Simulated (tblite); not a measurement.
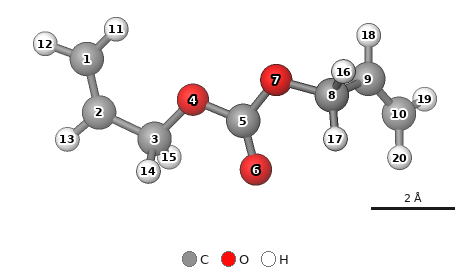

*The starting structure (ball-and-stick view, seen at a tilt; atoms are numbered from 1 in the order of the input).*

# Geometry relaxation of C$_{7}$H$_{10}$O$_{3}$

System: C$_{7}$H$_{10}$O$_{3}$.
Method: GFN2-xTB geometry optimisation, gas phase (tblite 0.8.0).

**Input file**
```
{"job": {"xc": "GFN2-xTB", "basis": "xTB", "kind": "relax"}, "charge": 0, "multiplicity": 1}
C     -3.900800     0.242000     0.545100
C     -3.431400     0.265200    -0.714100
C     -1.980700     0.089500    -1.114500
O     -1.153800    -0.088200     0.013300
C      0.155600    -0.254600    -0.281800
O      0.619500    -0.251900    -1.420400
O      0.844100    -0.413700     0.862900
C      2.261700    -0.581800     0.733300
C      2.929000     0.712900     1.044900
C      3.700500     1.390700     0.194900
H     -3.267100     0.100100     1.406100
H     -4.974000     0.373300     0.736200
H     -4.132100     0.410300    -1.513700
H     -1.912400    -0.779400    -1.781400
H     -1.679300     1.000400    -1.659900
H      2.563200    -1.331000     1.481200
H      2.542200    -0.977700    -0.249800
H      2.748100     1.116000     2.037700
H      4.158400     2.337700     0.485600
H      3.903800     1.030900    -0.808700
```

The first line tells a small driver script what to run in tblite; the rest is the geometry in Å.

Launch command:
```bash
OMP_NUM_THREADS=1 python <driver script> task.json out
```

**Log**
```
step      E/eV     max force
  0    -877.21068    2.487
  1    -877.28571    2.347
  2    -877.33389    0.497
  3    -877.34087    0.325
  4    -877.34683    0.182
  5    -877.35050    0.128
  6    -877.35388    0.129
  7    -877.35560    0.093
  8    -877.35658    0.071
  9    -877.35736    0.082
 10    -877.35823    0.075
 11    -877.35915    0.063
 12    -877.35995    0.061
 13    -877.36058    0.072
 14    -877.36140    0.072
 15    -877.36233    0.062
 16    -877.36315    0.059
 17    -877.36371    0.054
 18    -877.36412    0.046
 19    -877.36443    0.037
 20    -877.36443    0.037
 21    -877.36456    0.028
 22    -877.36470    0.045
 23    -877.36476    0.039
 24    -877.36485    0.039
 25    -877.36506    0.030
 26    -877.36512    0.031
 27    -877.36524    0.025
 28    -877.36537    0.025
 29    -877.36549    0.027
 30    -877.36563    0.029
 31    -877.36580    0.030
 32    -877.36602    0.032
 33    -877.36629    0.039
 34    -877.36656    0.043
 35    -877.36679    0.042
 36    -877.36701    0.039
 37    -877.36727    0.046
 38    -877.36760    0.054
 39    -877.36798    0.060
 40    -877.36826    0.040
 41    -877.36840    0.025
 42    -877.36849    0.021
 43    -877.36857    0.026
 44    -877.36865    0.027
 45    -877.36873    0.020
 46    -877.36882    0.020
 47    -877.36890    0.022
 48    -877.36898    0.019
 49    -877.36908    0.020
 50    -877.36916    0.018
 51    -877.36923    0.017
 52    -877.36929    0.017
 53    -877.36935    0.018
 54    -877.36942    0.021
 55    -877.36950    0.026
 56    -877.36959    0.027
 57    -877.36966    0.027
 58    -877.36974    0.028
 59    -877.36984    0.026
 60    -877.36998    0.030
 61    -877.37016    0.058
 62    -877.37039    0.036
 63    -877.37075    0.044
 64    -877.37113    0.062
 65    -877.37161    0.075
 66    -877.37200    0.103
 67    -877.37229    0.034
 68    -877.37251    0.067
 69    -877.37272    0.034
 70    -877.37291    0.027
 71    -877.37301    0.026
 72    -877.37310    0.024
 73    -877.37316    0.021
 74    -877.37321    0.033
 75    -877.37324    0.014
 76    -877.37327    0.014
 77    -877.37329    0.011
 78    -877.37331    0.009
 79    -877.37333    0.013
 80    -877.37335    0.015
 81    -877.37337    0.015
 82    -877.37339    0.009
 83    -877.37340    0.010
 84    -877.37342    0.010
 85    -877.37345    0.010
 86    -877.37348    0.016
 87    -877.37351    0.020
 88    -877.37354    0.018
 89    -877.37358    0.014
 90    -877.37361    0.013
 91    -877.37365    0.013
 92    -877.37368    0.013
 93    -877.37371    0.020
 94    -877.37374    0.021
 95    -877.37377    0.017
 96    -877.37380    0.012
 97    -877.37382    0.013
 98    -877.37386    0.011
 99    -877.37389    0.011
100    -877.37392    0.016
101    -877.37396    0.014
102    -877.37399    0.014
103    -877.37403    0.013
104    -877.37406    0.017
105    -877.37410    0.015
106    -877.37414    0.017
107    -877.37417    0.013
108    -877.37419    0.011
109    -877.37421    0.013
110    -877.37424    0.013
111    -877.37428    0.015
112    -877.37431    0.012
113    -877.37432    0.008
114    -877.37433    0.007
115    -877.37434    0.006
116    -877.37434    0.005
117    -877.37435    0.004
118    -877.37435    0.004
119    -877.37435    0.006
120    -877.37436    0.004
121    -877.37436    0.003
```

**Trajectory as extended XYZ (Å, eV, eV/Å), 11 of the 12 frames kept, from step=0 to step=121**
```
20
Properties=species:S:1:pos:R:3:forces:R:3 step=0 energy=-877.21068
C    -3.9008    0.2420    0.5451   -0.0520   0.0890  -1.0890
C    -3.4314    0.2652   -0.7141   -0.1110  -0.1790   1.7580
C    -1.9807    0.0895   -1.1145   -1.0750   0.3830  -0.1470
O    -1.1538   -0.0882    0.0133    1.1150  -0.2030  -0.0330
C     0.1556   -0.2546   -0.2818    0.4010   0.1460  -1.2780
O     0.6195   -0.2519   -1.4204   -0.8630  -0.0680   2.3310
O     0.8441   -0.4137    0.8629   -0.3870  -0.2050  -0.9090
C     2.2617   -0.5818    0.7333    0.1900  -0.2780   0.2880
C     2.9290    0.7129    1.0449    0.7990   0.8170  -0.4420
C     3.7005    1.3907    0.1949   -0.2480  -0.1310   0.3830
H    -3.2671    0.1001    1.4061   -0.0110   0.0090  -0.1780
H    -4.9740    0.3733    0.7362    0.6820  -0.0760  -0.1030
H    -4.1321    0.4103   -1.5137    0.0860   0.0180  -0.3470
H    -1.9124   -0.7794   -1.7814    0.1620   0.0870  -0.0690
H    -1.6793    1.0004   -1.6599    0.1180  -0.2570  -0.0550
H     2.5632   -1.3310    1.4812   -0.2450   0.0670   0.0160
H     2.5422   -0.9777   -0.2498   -0.2320   0.2630  -0.0650
H     2.7481    1.1160    2.0377   -0.0820  -0.1520  -0.1580
H     4.1584    2.3377    0.4856   -0.1890  -0.4310  -0.1820
H     3.9038    1.0309   -0.8087   -0.0590   0.1000   0.2790
20
Properties=species:S:1:pos:R:3:forces:R:3 step=11 energy=-877.35915
C    -3.8944    0.2407    0.5452    0.0230   0.0050  -0.0230
C    -3.4263    0.2613   -0.6873    0.0170  -0.0160  -0.0200
C    -1.9978    0.0973   -1.1041   -0.0560   0.0120  -0.0090
O    -1.1343   -0.0908    0.0161   -0.0350  -0.0120  -0.0080
C     0.1532   -0.2561   -0.2844   -0.0360   0.0490   0.0160
O     0.6121   -0.2465   -1.3920    0.0270  -0.0060   0.0050
O     0.8291   -0.4444    0.8469   -0.0050   0.0030  -0.0180
C     2.2536   -0.5777    0.7378    0.0500   0.0100   0.0190
C     2.9320    0.7262    1.0436    0.0040   0.0030   0.0170
C     3.6981    1.3867    0.1961   -0.0320  -0.0070   0.0100
H    -3.2469    0.0978    1.3914    0.0400  -0.0050   0.0090
H    -4.9447    0.3688    0.7475    0.0430  -0.0090  -0.0010
H    -4.0840    0.4039   -1.5345   -0.0240   0.0090   0.0020
H    -1.9070   -0.7660   -1.7799    0.0250   0.0410   0.0220
H    -1.6741    0.9862   -1.6657    0.0220  -0.0480   0.0170
H     2.5213   -1.3301    1.4872    0.0200   0.0050  -0.0460
H     2.5137   -0.9270   -0.2667   -0.0360   0.0090   0.0190
H     2.7347    1.1119    2.0350   -0.0200   0.0170  -0.0230
H     4.1582    2.3234    0.4636   -0.0030  -0.0230   0.0030
H     3.8986    1.0250   -0.7988   -0.0250  -0.0370   0.0110
20
Properties=species:S:1:pos:R:3:forces:R:3 step=22 energy=-877.36470
C    -3.8690    0.2379    0.5436    0.0070  -0.0020   0.0040
C    -3.4207    0.2606   -0.6961   -0.0200   0.0030   0.0090
C    -1.9944    0.0969   -1.1098    0.0070  -0.0030   0.0000
O    -1.1440   -0.0939    0.0194    0.0060  -0.0010  -0.0020
C     0.1451   -0.2476   -0.2742   -0.0100  -0.0070   0.0430
O     0.6103   -0.2310   -1.3791    0.0190   0.0150  -0.0270
O     0.8186   -0.4421    0.8576   -0.0060  -0.0070   0.0090
C     2.2428   -0.5705    0.7393   -0.0230  -0.0020  -0.0010
C     2.9167    0.7316    1.0518    0.0020  -0.0030  -0.0030
C     3.6862    1.3772    0.1975    0.0090   0.0030  -0.0070
H    -3.2049    0.0940    1.3777    0.0090  -0.0020  -0.0120
H    -4.9152    0.3621    0.7642    0.0110   0.0000   0.0080
H    -4.0871    0.4053   -1.5357   -0.0120   0.0010   0.0010
H    -1.8927   -0.7651   -1.7829   -0.0060  -0.0070  -0.0180
H    -1.6563    0.9815   -1.6659   -0.0050   0.0130  -0.0160
H     2.5242   -1.3375    1.4664    0.0030  -0.0020   0.0160
H     2.4885   -0.9009   -0.2743    0.0090  -0.0060  -0.0020
H     2.7103    1.1290    2.0356   -0.0100  -0.0040   0.0060
H     4.1583    2.3105    0.4522   -0.0040   0.0080  -0.0090
H     3.8782    0.9924   -0.7904    0.0120   0.0010   0.0010
20
Properties=species:S:1:pos:R:3:forces:R:3 step=33 energy=-877.36629
C    -3.8541    0.2357    0.5476    0.0040  -0.0020  -0.0160
C    -3.4249    0.2604   -0.6986    0.0270   0.0010   0.0160
C    -1.9998    0.0971   -1.1212    0.0280   0.0000  -0.0160
O    -1.1473   -0.1014    0.0069    0.0160   0.0030  -0.0120
C     0.1465   -0.2394   -0.2758    0.0110  -0.0320  -0.0170
O     0.6246   -0.1994   -1.3751   -0.0230   0.0250   0.0010
O     0.8124   -0.4542    0.8581   -0.0130   0.0090   0.0120
C     2.2387   -0.5761    0.7474   -0.0070  -0.0080  -0.0030
C     2.9083    0.7321    1.0473   -0.0040  -0.0050  -0.0060
C     3.6833    1.3747    0.1950   -0.0040  -0.0270   0.0260
H    -3.1756    0.0885    1.3681    0.0230  -0.0040   0.0200
H    -4.8946    0.3606    0.7869   -0.0370   0.0030   0.0130
H    -4.1017    0.4077   -1.5295    0.0080  -0.0020   0.0040
H    -1.9023   -0.7602   -1.8012    0.0030  -0.0100   0.0030
H    -1.6646    0.9846   -1.6753    0.0080   0.0080   0.0080
H     2.5233   -1.3320    1.4862   -0.0320   0.0160  -0.0020
H     2.4885   -0.9211   -0.2605    0.0180   0.0110  -0.0030
H     2.6954    1.1371    2.0269   -0.0250   0.0060  -0.0020
H     4.1447    2.3132    0.4488    0.0080   0.0120  -0.0090
H     3.8942    0.9824   -0.7854   -0.0090  -0.0030  -0.0180
20
Properties=species:S:1:pos:R:3:forces:R:3 step=44 energy=-877.36865
C    -3.8217    0.2306    0.5603   -0.0040   0.0000   0.0070
C    -3.4171    0.2608   -0.6941   -0.0030   0.0000   0.0010
C    -1.9986    0.0969   -1.1386   -0.0050   0.0030  -0.0070
O    -1.1461   -0.1225   -0.0171    0.0000   0.0060  -0.0050
C     0.1515   -0.2244   -0.2916   -0.0010  -0.0270   0.0020
O     0.6431   -0.1314   -1.3810    0.0030   0.0130   0.0020
O     0.7992   -0.4718    0.8455    0.0100  -0.0020   0.0020
C     2.2261   -0.5835    0.7585    0.0130   0.0100   0.0010
C     2.8821    0.7351    1.0423    0.0000   0.0050  -0.0010
C     3.6737    1.3624    0.1937   -0.0020  -0.0070   0.0080
H    -3.1246    0.0791    1.3653    0.0000   0.0000   0.0050
H    -4.8571    0.3546    0.8248   -0.0100   0.0010  -0.0080
H    -4.1085    0.4109   -1.5121    0.0000   0.0040   0.0010
H    -1.9120   -0.7531   -1.8293    0.0000  -0.0010  -0.0020
H    -1.6621    0.9904   -1.6818    0.0060   0.0030   0.0030
H     2.4946   -1.3204    1.5214    0.0150   0.0040  -0.0120
H     2.5003   -0.9469   -0.2368   -0.0020   0.0010   0.0060
H     2.6405    1.1615    2.0064   -0.0030   0.0040  -0.0080
H     4.1261    2.3091    0.4367   -0.0100  -0.0080  -0.0110
H     3.9055    0.9532   -0.7758   -0.0070  -0.0080   0.0170
20
Properties=species:S:1:pos:R:3:forces:R:3 step=66 energy=-877.37200
C    -3.8167    0.2306    0.5639   -0.0020   0.0130   0.0150
C    -3.4025    0.2778   -0.6869   -0.0130  -0.0090   0.0180
C    -1.9849    0.0965   -1.1264   -0.0040   0.0020  -0.0110
O    -1.1452   -0.2106   -0.0150    0.0170   0.0050  -0.0380
C     0.1600   -0.2403   -0.2750    0.0240   0.0160  -0.0510
O     0.6641   -0.0222   -1.3418   -0.0430  -0.0170   0.0920
O     0.8040   -0.5693    0.8444    0.0120   0.0030  -0.0410
C     2.2347   -0.6032    0.7613   -0.0030  -0.0010   0.0080
C     2.8222    0.7551    1.0068    0.0180  -0.0130   0.0140
C     3.6584    1.3498    0.1783   -0.0160   0.0040  -0.0290
H    -3.1277    0.0514    1.3705   -0.0040  -0.0070   0.0010
H    -4.8513    0.3707    0.8243   -0.0010  -0.0040  -0.0100
H    -4.0853    0.4564   -1.5064    0.0040   0.0070   0.0060
H    -1.9190   -0.7147   -1.8640    0.0100  -0.0110   0.0020
H    -1.6190    1.0090   -1.6161    0.0160   0.0060  -0.0040
H     2.5359   -1.3097    1.5401    0.0170   0.0280   0.0280
H     2.5369   -0.9804   -0.2209   -0.0250   0.0170  -0.0040
H     2.4992    1.2349    1.9212   -0.0090  -0.0270  -0.0160
H     4.0645    2.3263    0.3810   -0.0080  -0.0160   0.0070
H     3.9665    0.8823   -0.7423    0.0100   0.0050   0.0110
20
Properties=species:S:1:pos:R:3:forces:R:3 step=77 energy=-877.37329
C    -3.8018    0.2293    0.5718    0.0010   0.0010   0.0000
C    -3.3919    0.2866   -0.6800    0.0050   0.0010  -0.0020
C    -1.9780    0.0960   -1.1293    0.0030   0.0010  -0.0010
O    -1.1432   -0.2614   -0.0296    0.0030   0.0030  -0.0050
C     0.1653   -0.2413   -0.2701    0.0030   0.0000   0.0000
O     0.6791    0.0562   -1.3114   -0.0040  -0.0010   0.0000
O     0.8027   -0.6222    0.8365    0.0020  -0.0030   0.0010
C     2.2337   -0.6165    0.7664    0.0040  -0.0010   0.0030
C     2.7841    0.7613    0.9790    0.0080  -0.0020   0.0070
C     3.6453    1.3413    0.1662   -0.0020   0.0020  -0.0010
H    -3.1135    0.0294    1.3739   -0.0020  -0.0060   0.0040
H    -4.8343    0.3773    0.8356   -0.0040  -0.0010  -0.0010
H    -4.0761    0.4855   -1.4936    0.0000   0.0060   0.0010
H    -1.9244   -0.6931   -1.8917   -0.0060   0.0000   0.0040
H    -1.5945    1.0176   -1.5886   -0.0010  -0.0040  -0.0050
H     2.5481   -1.2872    1.5711   -0.0040  -0.0020   0.0010
H     2.5538   -1.0120   -0.2025   -0.0020  -0.0040   0.0000
H     2.4096    1.2658    1.8594   -0.0020   0.0030  -0.0070
H     4.0220    2.3322    0.3523    0.0020   0.0020   0.0000
H     4.0089    0.8457   -0.7183   -0.0030   0.0040   0.0010
20
Properties=species:S:1:pos:R:3:forces:R:3 step=88 energy=-877.37354
C    -3.8025    0.2265    0.5734    0.0010  -0.0010  -0.0020
C    -3.3882    0.2952   -0.6765   -0.0030  -0.0040  -0.0010
C    -1.9765    0.0956   -1.1291   -0.0010  -0.0010   0.0030
O    -1.1402   -0.2650   -0.0319   -0.0010  -0.0020   0.0090
C     0.1687   -0.2413   -0.2704   -0.0010  -0.0010   0.0060
O     0.6838    0.0646   -1.3084    0.0010  -0.0010  -0.0060
O     0.8045   -0.6294    0.8349    0.0020  -0.0070   0.0010
C     2.2359   -0.6200    0.7688   -0.0010   0.0060  -0.0070
C     2.7797    0.7618    0.9742    0.0080  -0.0040   0.0050
C     3.6433    1.3417    0.1639   -0.0040   0.0040  -0.0040
H    -3.1197    0.0134    1.3773   -0.0040  -0.0040  -0.0080
H    -4.8360    0.3780    0.8330    0.0090   0.0030   0.0040
H    -4.0706    0.5071   -1.4884    0.0040   0.0070   0.0010
H    -1.9324   -0.6966   -1.8890    0.0000  -0.0020   0.0000
H    -1.5884    1.0125   -1.5933    0.0000   0.0020  -0.0030
H     2.5498   -1.2866    1.5777   -0.0080   0.0160  -0.0040
H     2.5599   -1.0202   -0.1968   -0.0010  -0.0020  -0.0040
H     2.3946    1.2719    1.8468    0.0040  -0.0010   0.0010
H     4.0134    2.3357    0.3474   -0.0040   0.0010   0.0000
H     4.0158    0.8456   -0.7166   -0.0030  -0.0080   0.0080
20
Properties=species:S:1:pos:R:3:forces:R:3 step=99 energy=-877.37389
C    -3.8043    0.2208    0.5731    0.0000  -0.0010  -0.0020
C    -3.3842    0.3082   -0.6737    0.0050  -0.0020  -0.0060
C    -1.9752    0.0919   -1.1266    0.0040  -0.0020   0.0020
O    -1.1384   -0.2699   -0.0300   -0.0020  -0.0040   0.0070
C     0.1704   -0.2437   -0.2699   -0.0060  -0.0090   0.0020
O     0.6836    0.0693   -1.3067    0.0080  -0.0010   0.0050
O     0.8074   -0.6399    0.8319   -0.0030   0.0110   0.0010
C     2.2387   -0.6210    0.7693   -0.0050   0.0010  -0.0020
C     2.7737    0.7650    0.9689    0.0010  -0.0040   0.0080
C     3.6394    1.3444    0.1607    0.0020  -0.0010  -0.0030
H    -3.1283   -0.0223    1.3740   -0.0020  -0.0020  -0.0070
H    -4.8353    0.3867    0.8331    0.0070   0.0020   0.0030
H    -4.0579    0.5505   -1.4845   -0.0040   0.0030   0.0080
H    -1.9402   -0.7067   -1.8805   -0.0040   0.0030  -0.0050
H    -1.5798    1.0018   -1.5982    0.0020   0.0000  -0.0020
H     2.5525   -1.2786    1.5850    0.0030  -0.0010  -0.0050
H     2.5681   -1.0266   -0.1924    0.0010   0.0030   0.0020
H     2.3810    1.2773    1.8366   -0.0060   0.0080   0.0010
H     4.0013    2.3425    0.3376    0.0010  -0.0040   0.0040
H     4.0223    0.8408   -0.7107   -0.0020   0.0010  -0.0090
20
Properties=species:S:1:pos:R:3:forces:R:3 step=110 energy=-877.37424
C    -3.7966    0.2131    0.5738    0.0010   0.0010  -0.0040
C    -3.3778    0.3228   -0.6717    0.0100  -0.0020  -0.0040
C    -1.9738    0.0855   -1.1309    0.0010   0.0010   0.0010
O    -1.1391   -0.2867   -0.0356   -0.0030  -0.0020  -0.0120
C     0.1708   -0.2480   -0.2677   -0.0060  -0.0080  -0.0070
O     0.6880    0.0774   -1.2988   -0.0010   0.0000   0.0040
O     0.8054   -0.6471    0.8343   -0.0070   0.0050  -0.0040
C     2.2363   -0.6193    0.7743    0.0030  -0.0020   0.0010
C     2.7634    0.7706    0.9648   -0.0040   0.0050   0.0040
C     3.6333    1.3445    0.1572    0.0010  -0.0030   0.0010
H    -3.1238   -0.0677    1.3648    0.0000   0.0020   0.0030
H    -4.8217    0.3988    0.8426   -0.0020  -0.0030   0.0020
H    -4.0482    0.6012   -1.4735    0.0050   0.0020   0.0020
H    -1.9528   -0.7143   -1.8847   -0.0030   0.0090   0.0080
H    -1.5672    0.9896   -1.6046    0.0000  -0.0100   0.0050
H     2.5528   -1.2711    1.5936    0.0030   0.0020   0.0050
H     2.5715   -1.0282   -0.1838   -0.0050  -0.0040  -0.0060
H     2.3598    1.2920    1.8218    0.0000   0.0030   0.0100
H     3.9914    2.3450    0.3275    0.0000   0.0010  -0.0020
H     4.0231    0.8327   -0.7063    0.0070   0.0030  -0.0080
20
Properties=species:S:1:pos:R:3:forces:R:3 step=121 energy=-877.37436
C    -3.7956    0.2112    0.5733    0.0010   0.0020   0.0000
C    -3.3757    0.3280   -0.6711   -0.0020  -0.0010   0.0000
C    -1.9741    0.0826   -1.1321   -0.0020   0.0000   0.0000
O    -1.1403   -0.2921   -0.0377    0.0000  -0.0020  -0.0020
C     0.1695   -0.2519   -0.2686    0.0000   0.0000  -0.0020
O     0.6871    0.0695   -1.3008    0.0010  -0.0010   0.0010
O     0.8038   -0.6426    0.8365    0.0010  -0.0010  -0.0020
C     2.2349   -0.6168    0.7755    0.0010   0.0010   0.0000
C     2.7646    0.7724    0.9663    0.0000   0.0010   0.0010
C     3.6331    1.3461    0.1569   -0.0010   0.0020   0.0000
H    -3.1243   -0.0792    1.3624   -0.0030   0.0000  -0.0010
H    -4.8197    0.4005    0.8438    0.0020   0.0010  -0.0010
H    -4.0434    0.6174   -1.4712   -0.0020   0.0000   0.0020
H    -1.9599   -0.7187   -1.8841    0.0010   0.0020   0.0010
H    -1.5628    0.9829   -1.6083    0.0010  -0.0020   0.0010
H     2.5519   -1.2686    1.5946    0.0000   0.0000  -0.0010
H     2.5672   -1.0257   -0.1837    0.0020  -0.0020   0.0010
H     2.3656    1.2928    1.8265    0.0010  -0.0010   0.0000
H     3.9928    2.3459    0.3283    0.0010   0.0000  -0.0010
H     4.0202    0.8369   -0.7096   -0.0020   0.0010   0.0020
```

**Summary**

```tsv
quantity	value
outcome	converged
total energy	−877.3744 eV
hardware	1 CPU thread, shared host
wall time	1.4 s
peak memory	0.19 GiB
```

Hardware: one thread of Arm Neoverse N1. The machine was shared with other jobs.
